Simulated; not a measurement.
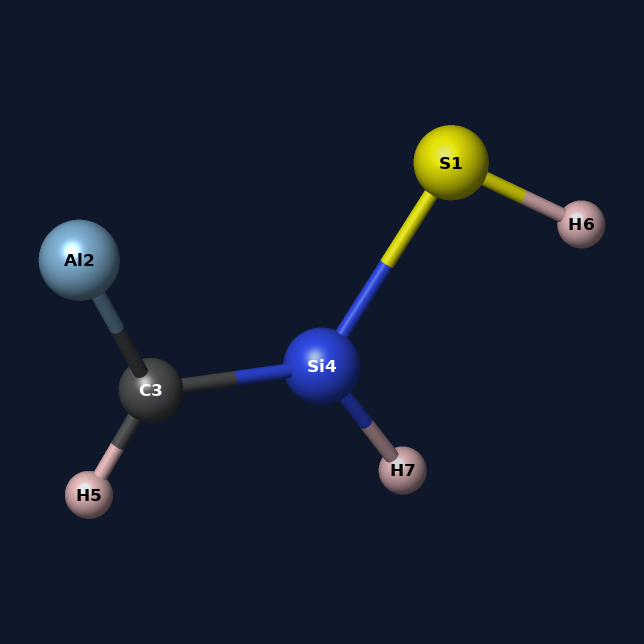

Atoms carry their numbers in the input. Computed geometry: PBE0-D4/def2-TZVP optimisation. No frequency run is at hand to confirm it as a minimum.

Give the bond lengths.

| bond | length (Å) |
| --- | --- |
| S1–Si4 | 2.114 |
| S1–H6 | 1.343 |
| Al2–C3 | 1.949 |
| C3–Si4 | 1.701 |
| C3–H5 | 1.093 |
| Si4–H7 | 1.485 |

Cost: the PBE0-D4/def2-TZVP run behind this (7 atoms in its input) took 81 s of wall time on 2 threads of Arm Neoverse V2. The host was shared, and the program was a development build.
